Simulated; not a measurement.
**O on Hf(0001): change of the work function**

Aim: the work function of Hf(0001) at several coverages of O (fcc site), and the dipole that each adsorbate carries.

Main program and level: unnamed code; plane-wave DFT, PBE, built-in PAW, in the first sound run; inputs show where later runs differ.

## (1) The structure

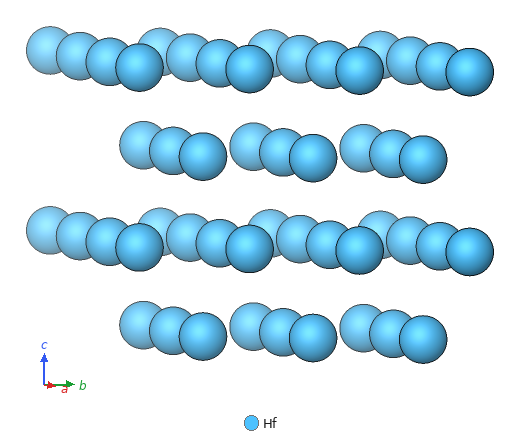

The starting structure, seen from the side, with the c axis up (hafnium blue). 3×3×1 cells are drawn. Some periodic images of atoms are drawn too.

The cell holds 4 atoms: 4 Hf. Its edges and angles: a = 3.200 Å, b = 3.200 Å, c = 25.594 Å, α = 90.0°, β = 90.0°, γ = 60.0°. Vacuum lies along c.

## (2) The clean slab

The bare slab comes first, as the zero from which every change is counted. The two lowest layers are held at bulk places and the upper ones relax. The dipole correction removes the false field that a one-sided slab makes across the periodic vacuum, so each face gets a flat vacuum level of its own.

Input file input.yaml:

```yaml
crystal:
  lattice:
    - [3.2, 0.0, 0.0]
    - [1.6, 2.7712812921, 0.0]
    - [0.0, 0.0, 25.5936]
  atoms:
    - { symbol: Hf, position: [0.6666666667, 0.6666666667, 0.3516504126] }
    - { symbol: Hf, position: [0.0, 0.0, 0.4505501375] }
    - { symbol: Hf, position: [0.6666666667, 0.6666666667, 0.5494498625] }
    - { symbol: Hf, position: [0.0, 0.0, 0.6483495874] }
kpoints:
  mp_grid: { grid: [11, 11, 1] }
hamiltonian:
  xc: pbe
scf:
  occupations: { method: fermi_dirac, width: 0.1 }
  convergence: { dr2_threshold: 1.0e-08 }
efield:
  axis: 3
  dipole_correction: true
  ramp_position: 0.97
  ramp_width: 0.06
relax:
  f_tol: 0.02
  max_steps: 60
  constraints: [{ sites: [0, 1] }]
output:
  write_potential: true
  write_density: true
  volumetric_format: npy
```

Command:

```
$ dft run input.yaml --threads 4 --pin off --max-ram 12288MiB --backend cpu --events-out ev --progress --plain --runs-dir out
```

Numbers of over 12 decimals in the logs are rounded to 6 here.

The log of the run:

```text
Engine: dft, aarch64-unknown-linux-gnu
Pseudopotentials: kind: paw
Pseudopotential: Hf, paw, valence charge 26, recommended cutoff 420 eV (normal), Hf.paw
Functional definition: PBE
  parameter kappa = 0.804
  parameter beta = 0.066725
  exchange = pbe_x(kappa = kappa, mu = beta*pi^2/3)
  correlation = pbe_c(beta = beta)
Crystal: 4 atoms, lattice volume = 226.967 Å³
Basis set: ecut = 420 eV, 4501 PW (Γ), exchange–correlation on 48×48×360 points (8 copies of the dense FFT grid, shifted against one another)
Bands: 63, of which v1, the nominal top of the filled ones, is band 52 counted from 1 (51 counted from 0)
Symmetry: 6 space group operations
k-points: 16 of 121 (time reversal used)
Non-local potential: Hf, projectors of the file, l = 0: 3, l = 1: 2, l = 2: 2, l = 3: 3
PAW form: soft (Blöchl's): semilocal exchange-correlation on the pseudo side does not see the compensation charge
PAW one-centre angular grid: Hf, 590 points (default); XC on 64 Gauss nodes
Initial density: superposition of atomic densities (neutral atoms: chi_scale 0, normalization atom), corrected by the library's trained network
Initial wavefunctions: pseudopotential atomic-orbital guess
Functional: x = pbe(κ = 0.804, μ = 0.219515), c = pbe(β = 0.066725)
SCF iter   1: F=—  HF=-62883.574451 eV  |F-HF|=—  |Δ(HF+E_count)|=         —  Δρ=6.82e-3  dr2=2.39e0  ethr=1.77e-3  p=0.000 e·Å  D=2.71e-14 V/Å  ΔV_dip=-0.00 eV  dr2_dipole=3.80e-8  V_vac-E_F(+/−)=4.47/4.47 eV  ⟨swp⟩=5.6  Hψ=3317  notcnv=0
efield: sawtooth ramp at fractional position 0.9700 (set: `efield.ramp_position`, or a place that a band, a saddle search or an elastic batch's reference lends), width 0.0600; the density the first Hamiltonian is built on has a dipole p = 0.000 e·Å; the dipole correction subtracts the counter field D = 2.71e-14 V/Å, which shifts the + side's vacuum level by -0.00 eV against the − side's; the planar-averaged density in the ramp window peaks in size at 2.6e-5 e/Å³
preconditioner: auto → LDOS  [metal: Δε(μ)=0.006 eV  Ē_g=17.072 eV  σ=0.100 eV  W_gap=0.01  n_scr=60 (ndim 8)  ℏωp=24.1 eV  f_vac=0.553  D(μ)=6.17/eV (n_scr^D=18)  β→1.0]
SCF iter   2: F=—  HF=-62883.514087 eV  |F-HF|=—  |Δ(HF+E_count)|=   6.04e-2  Δρ=2.19e-3  dr2=7.60e-2  ethr=1.77e-3  p=0.000 e·Å  D=1.47e-5 V/Å  ΔV_dip=-0.00 eV  dr2_dipole=6.72e-12  V_vac-E_F(+/−)=4.34/4.34 eV  ⟨swp⟩=2.0  Hψ=1289  notcnv=0  defer=5
SCF iter   3: F=—  HF=-62883.510501 eV  |F-HF|=—  |Δ(HF+E_count)|=   3.59e-3  Δρ=1.22e-3  dr2=1.60e-2  ethr=7.30e-5  p=0.000 e·Å  D=4.09e-6 V/Å  ΔV_dip=-0.00 eV  dr2_dipole=1.49e-7  V_vac-E_F(+/−)=4.38/4.38 eV  ⟨swp⟩=2.0  Hψ=1942  notcnv=0  defer=5
SCF iter   4: F=—  HF=-62883.509399 eV  |F-HF|=—  |Δ(HF+E_count)|=   1.10e-3  Δρ=2.67e-4  dr2=6.74e-4  ethr=1.53e-5  p=0.000 e·Å  D=3.10e-6 V/Å  ΔV_dip=-0.00 eV  dr2_dipole=4.74e-10  V_vac-E_F(+/−)=4.37/4.37 eV  ⟨swp⟩=2.0  Hψ=1672  notcnv=0  defer=5
SCF iter   5: F=—  HF=-62883.509536 eV  |F-HF|=—  |Δ(HF+E_count)|=   1.37e-4  Δρ=1.05e-4  dr2=3.85e-5  ethr=6.48e-7  p=0.000 e·Å  D=1.83e-6 V/Å  ΔV_dip=-0.00 eV  dr2_dipole=8.20e-9  V_vac-E_F(+/−)=4.36/4.36 eV  ⟨swp⟩=2.1  Hψ=1291  notcnv=0  defer=5
SCF iter   6: F=—  HF=-62883.509596 eV  |F-HF|=—  |Δ(HF+E_count)|=   6.07e-5  Δρ=4.11e-5  dr2=4.31e-6  ethr=3.70e-8  p=0.000 e·Å  D=1.04e-6 V/Å  ΔV_dip=-0.00 eV  dr2_dipole=9.00e-9  V_vac-E_F(+/−)=4.36/4.36 eV  ⟨swp⟩=2.1  Hψ=1718  notcnv=0  defer=5
SCF iter   7: F=—  HF=-62883.509464 eV  |F-HF|=—  |Δ(HF+E_count)|=   1.33e-4  Δρ=1.45e-5  dr2=7.16e-7  ethr=4.14e-9  p=0.000 e·Å  D=5.70e-7 V/Å  ΔV_dip=-0.00 eV  dr2_dipole=1.07e-9  V_vac-E_F(+/−)=4.36/4.36 eV  ⟨swp⟩=2.2  Hψ=1800  notcnv=0  defer=5
SCF iter   8: F=—  HF=-62883.509465 eV  |F-HF|=—  |Δ(HF+E_count)|=   1.42e-6  Δρ=6.17e-6  dr2=9.05e-8  ethr=6.89e-10  p=0.000 e·Å  D=3.16e-7 V/Å  ΔV_dip=-0.00 eV  dr2_dipole=1.78e-10  V_vac-E_F(+/−)=4.36/4.36 eV  ⟨swp⟩=2.2  Hψ=1740  notcnv=0  defer=5
SCF iter   9: F=-62883.509465 eV  HF=-62883.509465 eV  |F-HF|=6.24e-8  |Δ(HF+E_count)|=   2.83e-7  Δρ=1.96e-6  dr2=9.71e-9  ethr=9.62e-12  p=0.000 e·Å  D=1.95e-7 V/Å  ΔV_dip=-0.00 eV  dr2_dipole=3.06e-13  V_vac-E_F(+/−)=4.36/4.36 eV  ⟨swp⟩=8.9  Hψ=8813  notcnv=0
SCF 1 converged in 9 iterations: F = -62883.509465 eV  dr2 = 9.71e-9
  greatest PAW one-centre occupation: 0.999 electrons in one spin orbital (limit 2), on the Hf atom at site 0 (counted from 0), in its partial waves of l = 0
relax step   1: F+E_penalty+E_count = -62883.50946546 eV  Δ(F+E_penalty+E_count) = +0.000e0 eV  max|allowed force component| = 8.358e-1 eV/Å  Δτ_max = 0.0000 Å  (9 SCF iters, accepted)
Initial density: handed on by an earlier stage of this run
Initial wavefunctions: those handed on with the density
SCF iter   1: F=—  HF=-62883.673848 eV  |F-HF|=—  |Δ(HF+E_count)|=         —  Δρ=9.47e-3  dr2=3.44e0  ethr=3.10e-3  p=0.000 e·Å  D=1.96e-7 V/Å  ΔV_dip=-0.00 eV  dr2_dipole=7.16e-1  V_vac-E_F(+/−)=4.38/4.38 eV  ⟨swp⟩=4.1  Hψ=2096  notcnv=0  defer=4
efield: sawtooth ramp at fractional position 0.9700 (set: `efield.ramp_position`, or a place that a band, a saddle search or an elastic batch's reference lends), width 0.0600; the density the first Hamiltonian is built on has a dipole p = 0.000 e·Å; the dipole correction subtracts the counter field D = 1.96e-7 V/Å, which shifts the + side's vacuum level by -0.00 eV against the − side's; the planar-averaged density in the ramp window peaks in size at 1.4e-7 e/Å³
preconditioner: auto → LDOS  [metal: Δε(μ)=0.022 eV  Ē_g=17.085 eV  σ=0.100 eV  W_gap=0.05  n_scr=60 (ndim 8)  ℏωp=24.1 eV  f_vac=0.556  D(μ)=5.09/eV (n_scr^D=16)  β→1.0]
SCF iter   2: F=—  HF=-62883.541879 eV  |F-HF|=—  |Δ(HF+E_count)|=   1.32e-1  Δρ=6.16e-3  dr2=4.56e-1  ethr=3.10e-3  p=0.010 e·Å  D=7.86e-3 V/Å  ΔV_dip=-0.20 eV  dr2_dipole=2.07e-2  V_vac-E_F(+/−)=4.17/4.37 eV  ⟨swp⟩=2.6  Hψ=1453  notcnv=0  defer=8
SCF iter   3: F=—  HF=-62883.509827 eV  |F-HF|=—  |Δ(HF+E_count)|=   3.21e-2  Δρ=2.74e-3  dr2=4.58e-2  ethr=4.38e-4  p=0.006 e·Å  D=4.73e-3 V/Å  ΔV_dip=-0.12 eV  dr2_dipole=2.12e-6  V_vac-E_F(+/−)=4.26/4.38 eV  ⟨swp⟩=3.1  Hψ=2017  notcnv=0  defer=8
SCF iter   4: F=—  HF=-62883.501319 eV  |F-HF|=—  |Δ(HF+E_count)|=   8.51e-3  Δρ=6.01e-4  dr2=1.43e-3  ethr=4.40e-5  p=0.007 e·Å  D=5.80e-3 V/Å  ΔV_dip=-0.15 eV  dr2_dipole=7.90e-7  V_vac-E_F(+/−)=4.23/4.38 eV  ⟨swp⟩=2.0  Hψ=1900  notcnv=0  defer=8
[...]
SCF iter   5: F=—  HF=-62883.571178 eV  |F-HF|=—  |Δ(HF+E_count)|=   1.65e-5  Δρ=1.70e-4  dr2=1.55e-4  ethr=1.05e-6  p=0.003 e·Å  D=2.09e-3 V/Å  ΔV_dip=-0.05 eV  dr2_dipole=1.65e-5  V_vac-E_F(+/−)=4.33/4.38 eV  ⟨swp⟩=2.0  Hψ=1542  notcnv=0  defer=7
SCF iter   6: F=—  HF=-62883.571181 eV  |F-HF|=—  |Δ(HF+E_count)|=   3.58e-6  Δρ=5.09e-5  dr2=1.40e-5  ethr=1.49e-7  p=0.002 e·Å  D=1.74e-3 V/Å  ΔV_dip=-0.04 eV  dr2_dipole=6.27e-6  V_vac-E_F(+/−)=4.33/4.38 eV  ⟨swp⟩=2.0  Hψ=1827  notcnv=0  defer=7
SCF iter   7: F=—  HF=-62883.571177 eV  |F-HF|=—  |Δ(HF+E_count)|=   4.82e-6  Δρ=1.67e-5  dr2=6.21e-7  ethr=1.34e-8  p=0.002 e·Å  D=1.60e-3 V/Å  ΔV_dip=-0.04 eV  dr2_dipole=4.51e-8  V_vac-E_F(+/−)=4.34/4.38 eV  ⟨swp⟩=2.0  Hψ=1860  notcnv=0  defer=7
SCF iter   8: F=—  HF=-62883.571047 eV  |F-HF|=—  |Δ(HF+E_count)|=   1.29e-4  Δρ=6.23e-6  dr2=3.42e-7  ethr=5.97e-10  p=0.002 e·Å  D=1.53e-3 V/Å  ΔV_dip=-0.04 eV  dr2_dipole=1.03e-7  V_vac-E_F(+/−)=4.34/4.38 eV  ⟨swp⟩=2.2  Hψ=1824  notcnv=0  defer=7
SCF iter   9: F=—  HF=-62883.571047 eV  |F-HF|=—  |Δ(HF+E_count)|=   1.20e-7  Δρ=2.08e-6  dr2=4.57e-8  ethr=3.29e-10  p=0.002 e·Å  D=1.51e-3 V/Å  ΔV_dip=-0.04 eV  dr2_dipole=1.22e-8  V_vac-E_F(+/−)=4.34/4.38 eV  ⟨swp⟩=2.8  Hψ=1691  notcnv=0  defer=7
SCF iter  10: F=—  HF=-62883.571047 eV  |F-HF|=—  |Δ(HF+E_count)|=   2.08e-8  Δρ=8.35e-7  dr2=1.42e-8  ethr=9.62e-12  p=0.002 e·Å  D=1.50e-3 V/Å  ΔV_dip=-0.04 eV  dr2_dipole=4.76e-9  V_vac-E_F(+/−)=4.34/4.38 eV  ⟨swp⟩=10.4  Hψ=8238  notcnv=0
SCF iter  11: F=-62883.571047 eV  HF=-62883.571047 eV  |F-HF|=4.37e-11  |Δ(HF+E_count)|=   3.46e-9  Δρ=3.42e-7  dr2=1.06e-9  ethr=9.62e-12  p=0.002 e·Å  D=1.49e-3 V/Å  ΔV_dip=-0.04 eV  dr2_dipole=1.58e-10  V_vac-E_F(+/−)=4.34/4.38 eV  ⟨swp⟩=9.3  Hψ=7178  notcnv=0
SCF 3 converged in 11 iterations: F = -62883.571047 eV  dr2 = 1.06e-9
relax step   3: F+E_penalty+E_count = -62883.57104734 eV  Δ(F+E_penalty+E_count) = -6.158e-2 eV  max|allowed force component| = 1.698e-1 eV/Å  Δτ_max = 0.0942 Å  (11 SCF iters, accepted)
[...]
relax step   4: F+E_penalty+E_count = -62883.57293000 eV  Δ(F+E_penalty+E_count) = -1.883e-3 eV  max|allowed force component| = 5.017e-2 eV/Å  Δτ_max = 0.0184 Å  (8 SCF iters, accepted)
SCF iter   1: F=—  HF=-62883.573446 eV  |F-HF|=—  |Δ(HF+E_count)|=         —  Δρ=3.48e-4  dr2=2.57e-3  ethr=4.20e-5  p=0.003 e·Å  D=2.28e-3 V/Å  ΔV_dip=-0.06 eV  dr2_dipole=4.50e-5  V_vac-E_F(+/−)=4.32/4.38 eV  ⟨swp⟩=2.0  Hψ=1415  notcnv=0  defer=8
efield: sawtooth ramp at fractional position 0.9700 (set: `efield.ramp_position`, or a place that a band, a saddle search or an elastic batch's reference lends), width 0.0600; the density the first Hamiltonian is built on has a dipole p = 0.003 e·Å; the dipole correction subtracts the counter field D = 2.28e-3 V/Å, which shifts the + side's vacuum level by -0.06 eV against the − side's; the planar-averaged density in the ramp window peaks in size at 1.6e-7 e/Å³
preconditioner: auto → LDOS  [metal: Δε(μ)=0.044 eV  Ē_g=17.042 eV  σ=0.100 eV  W_gap=0.11  n_scr=60 (ndim 8)  ℏωp=24.1 eV  f_vac=0.554  D(μ)=5.60/eV (n_scr^D=16)  β→1.0]
SCF iter   2: F=—  HF=-62883.573309 eV  |F-HF|=—  |Δ(HF+E_count)|=   1.36e-4  Δρ=1.90e-4  dr2=4.66e-4  ethr=2.47e-6  p=0.002 e·Å  D=1.91e-3 V/Å  ΔV_dip=-0.05 eV  dr2_dipole=4.68e-7  V_vac-E_F(+/−)=4.33/4.38 eV  ⟨swp⟩=2.0  Hψ=1285  notcnv=0  defer=8
SCF iter   3: F=—  HF=-62883.573290 eV  |F-HF|=—  |Δ(HF+E_count)|=   1.98e-5  Δρ=8.00e-5  dr2=3.31e-5  ethr=4.48e-7  p=0.003 e·Å  D=2.07e-3 V/Å  ΔV_dip=-0.05 eV  dr2_dipole=2.71e-7  V_vac-E_F(+/−)=4.33/4.38 eV  ⟨swp⟩=2.0  Hψ=1759  notcnv=0  defer=8
SCF iter   4: F=—  HF=-62883.573284 eV  |F-HF|=—  |Δ(HF+E_count)|=   5.58e-6  Δρ=2.39e-5  dr2=6.60e-6  ethr=3.18e-8  p=0.003 e·Å  D=2.05e-3 V/Å  ΔV_dip=-0.05 eV  dr2_dipole=2.25e-6  V_vac-E_F(+/−)=4.33/4.38 eV  ⟨swp⟩=2.1  Hψ=1761  notcnv=0  defer=8
SCF iter   5: F=—  HF=-62883.573153 eV  |F-HF|=—  |Δ(HF+E_count)|=   1.31e-4  Δρ=8.23e-6  dr2=2.49e-7  ethr=6.35e-9  p=0.003 e·Å  D=2.05e-3 V/Å  ΔV_dip=-0.05 eV  dr2_dipole=6.25e-9  V_vac-E_F(+/−)=4.33/4.38 eV  ⟨swp⟩=2.0  Hψ=1433  notcnv=0  defer=8
SCF iter   6: F=—  HF=-62883.573153 eV  |F-HF|=—  |Δ(HF+E_count)|=   8.31e-8  Δρ=2.82e-6  dr2=4.08e-8  ethr=2.39e-10  p=0.003 e·Å  D=2.06e-3 V/Å  ΔV_dip=-0.05 eV  dr2_dipole=3.60e-9  V_vac-E_F(+/−)=4.33/4.38 eV  ⟨swp⟩=2.0  Hψ=1796  notcnv=0  defer=8
SCF iter   7: F=-62883.573153 eV  HF=-62883.573153 eV  |F-HF|=2.45e-9  |Δ(HF+E_count)|=   3.07e-8  Δρ=1.25e-6  dr2=9.52e-9  ethr=9.62e-12  p=0.003 e·Å  D=2.07e-3 V/Å  ΔV_dip=-0.05 eV  dr2_dipole=3.11e-10  V_vac-E_F(+/−)=4.33/4.38 eV  ⟨swp⟩=10.7  Hψ=8282  notcnv=0
SCF 5 converged in 7 iterations: F = -62883.573153 eV  dr2 = 9.52e-9
relax step   5: F+E_penalty+E_count = -62883.57315347 eV  Δ(F+E_penalty+E_count) = -2.235e-4 eV  max|allowed force component| = 1.351e-3 eV/Å  Δτ_max = 0.0095 Å  (7 SCF iters, accepted)
NSCF: frozen V_eff on 16 k-points
the band table was solved once a step of the walk had ended and its energy, with any forces and stress, was formed, with the checks that follow a solve (4425 applications of the Hamiltonian). They found nothing against the state; the energy, forces and stress were not computed again (output.eigenvalues in the input reference)
SCF converged after 7 iterations
Free energy (F): -62883.573153 eV
Harris-Foulkes:  -62883.573153 eV  (|F-HF|=2.45e-9)
Internal energy: -62883.389085 eV  (E = F + TS)
E sigma→0 (E₀):  -62883.481119 eV
Entropy (-TS):   -0.184069 eV (-46.017 meV/atom)
Fermi energy:    5.323269 eV
Dipole field:    D = 0.002088 V/Å  (p = 0.002620 e·Å, saw-weighted, corrected)
Work function:   Φ+ = 4.3260 eV   Φ− = 4.3795 eV
Levels:          The Fermi level and band energies are counted from a zero that moves with the ramp; work functions are not
--- Per-component energies (eV) ---
  E_band       = -1375.169722
  E_kinetic    = 1692.834661
  E_local      = -197969.434281  (includes V_loc(G=0)·N_el)
  E_nonlocal   = -4977.790629
  E_hartree    = 97625.641455
  E_xc         = -1197.754589
  E_vxc        = -1061.048892  (∫ρ·V_xc dr)
  E_paw        = -27710.420930  (= ΣΔE_a)
  E_vpaw       = 5689.024388  (= ΣTr[D̂ρ^β])
  E_aug_tail   = -0.000005  (compensation charges beyond the density's cutoff)
  E_efield     = 0.000003  (sawtooth field / dipole correction)
  E_vefield    = -0.003802  (∫n·V_field dr)
  E_ewald      = 69653.535231
  E_smearing   = -0.184069  (= −TS)
  E_closure    = 0.000000  (closes the sum)
  Σ components = -62883.573153   (vs F -62883.573153, Δ=0.00e0)
--- Forces (eV/Å), atoms counted from 1 ---
  atom   1  Hf    -0.00000000     0.00000000     0.67142787
  atom   2  Hf     0.00000000    -0.00000000    -0.66923960
  atom   3  Hf     0.00000000     0.00000000    -0.00085089
  atom   4  Hf     0.00000000    -0.00000000    -0.00135071
  max |Σ_I F_I| component: 1.33e-5 eV/Å
--- Band table (eV; the first three rows and the last of 16) ---
  k-point 0: bands = [... 48 lower, 5.0669, 5.3452, 5.7511, 6.0529, 6.4006, 6.4006, 6.5016, 6.5016, ... 7 higher]
  k-point 1: bands = [... 48 lower, 4.9668, 5.2758, 5.5657, 5.9161, 6.1801, 6.2076, 6.5476, 6.5874, ... 7 higher]
  k-point 2: bands = [... 48 lower, 4.6142, 4.9242, 5.1115, 5.5013, 5.6469, 5.9879, 6.3497, 6.6234, ... 7 higher]
  k-point 15: bands = [... 48 lower, 3.9609, 4.3125, 4.4049, 5.1184, 5.2976, 5.5741, 5.5876, 5.7969, ... 7 higher]
--- Relaxed structure (5 steps of the walk, 4 accepted, 0 SCFs on fresh bases) ---
  F+E_penalty+E_count = -62883.57315347 eV   max|allowed force component| = 1.351e-3 eV/Å
  atoms:
    - { symbol: Hf, position: [0.666667, 0.666667, 0.3516504126] }
    - { symbol: Hf, position: [0.0, 0.0, 0.4505501375] }
    - { symbol: Hf, position: [0.666667, 0.666667, 0.553816] }
    - { symbol: Hf, position: [0, 0, 0.646723] }
```

The job ended after 32 s (4 threads of Arm Neoverse V1, shared host; peak memory 0.69 GiB).

Relaxation path:

| step | energy less that of the first step (eV) | largest force component (eV/Å) |
| --- | --- | --- |
| 1 | 0.0000 | 0.8358 |
| 2 | 0.0080 | 1.1587 |
| 3 | -0.0616 | 0.1698 |
| 4 | -0.0635 | 0.0502 |
| 5 | -0.0637 | 0.0014 |

Relaxation step 2 was tried and not accepted.

Forces are held to the 6 operations that the run works with; a distortion that breaks them can't arise in this run.

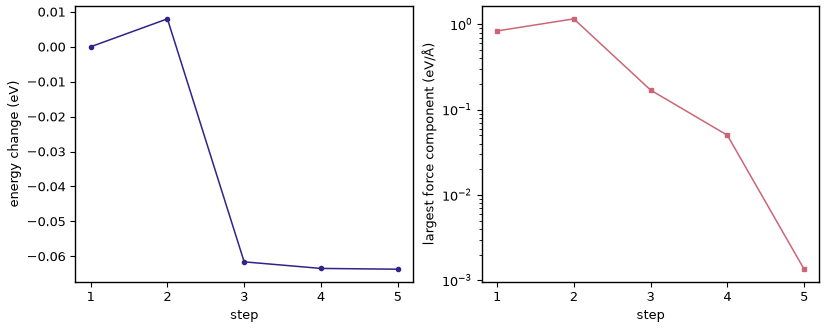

Energy and largest force along the relaxation.

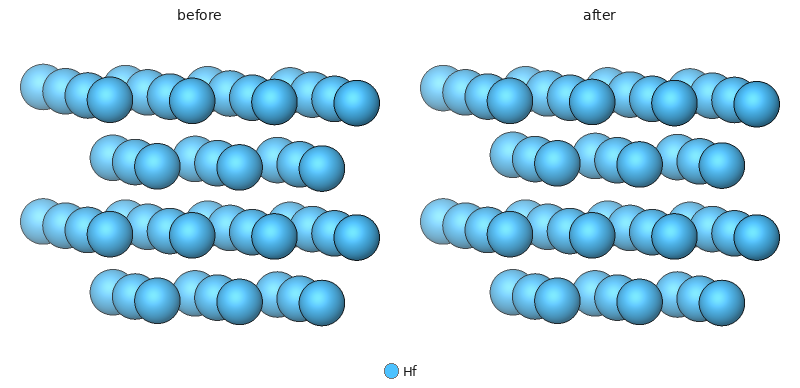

The structure before and after the relaxation, drawn at the same scale.

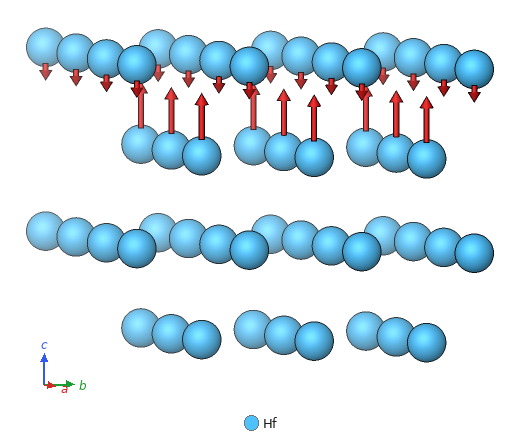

Displacements in the relaxation, exaggerated; the longest in the cell stands for 0.11 Å. 3×3×1 cells are drawn. Some periodic images of atoms are drawn too.

The atoms that moved most (Å):

| atom | dx | dy | dz | length |
| --- | --- | --- | --- | --- |
| Hf3 | 0.000 | 0.000 | 0.112 | 0.112 |
| Hf4 | 0.000 | 0.000 | -0.042 | 0.042 |

The relaxed structure:

```cif
data_structure
_symmetry_space_group_name_H-M 'P 1'
_symmetry_Int_Tables_number 1
_cell_length_a 3.2000
_cell_length_b 3.2000
_cell_length_c 25.5936
_cell_angle_alpha 90.000
_cell_angle_beta 90.000
_cell_angle_gamma 60.000
_cell_volume 226.97
loop_
_atom_site_label
_atom_site_type_symbol
_atom_site_fract_x
_atom_site_fract_y
_atom_site_fract_z
_atom_site_occupancy
Hf1 Hf 0.66667 0.66667 0.35165 1
Hf2 Hf 0.00000 0.00000 0.45055 1
Hf3 Hf 0.66667 0.66667 0.55382 1
Hf4 Hf 0.00000 0.00000 0.64672 1
```

This step gave:

* energy at zero smearing: -62883.4811 eV
* work function, upper face: 4.326 eV
* work function, lower face: 4.379 eV
* dipole along the normal: 0.002620 e·Å
* step between the vacuum levels: -0.05345 eV

Running mean over 2.5312 Å of the planar mean; the ramp of the sawtooth is left out. Table of electron's electrostatic potential energy less the Fermi level by z:

| z (Å) | electron's electrostatic potential energy less the Fermi level (eV) |
| --- | --- |
| 3 | 4.38 |
| 4 | 4.38 |
| 5 | 4.35 |
| 6 | 4.13 |
| 7 | 2.31 |
| 8 | -4.04 |
| 9 | -7.40 |
| 10 | -7.30 |
| 11 | -7.26 |
| 12 | -7.07 |
| 13 | -6.67 |
| 14 | -7.23 |
| 15 | -8.07 |
| 16 | -7.96 |
| 17 | -6.75 |
| 18 | -0.953 |
| 19 | 3.51 |
| 20 | 4.23 |
| 21 | 4.32 |
| 22 | 4.33 |

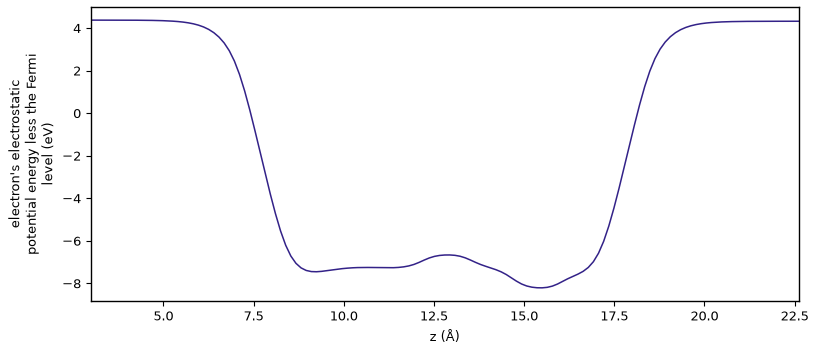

Electron's electrostatic potential energy less the Fermi level against z.

The relaxation took 5 steps and lowered the energy by 0.064 eV; the largest force on the free atoms ends at 0.0014 eV/Å.

The work function of the upper face is 4.33 eV.

[end of part 1 of 5]

[Logs are printed without paths, hosts, clocks, repeated set-up lines and the standing remarks that a program may print on its own settings, such as how far it seeks lower states.]

[Hosts, paths, dates, database ids (printed as entryN), source tags and the programs' standing remarks are cut or masked in the printed files.]

[Maps of the electrostatic potential energy from the program leave out the sawtooth potential of an applied field or a dipole correction, so their vacuum need not be flat; planar profiles and work functions include it.]
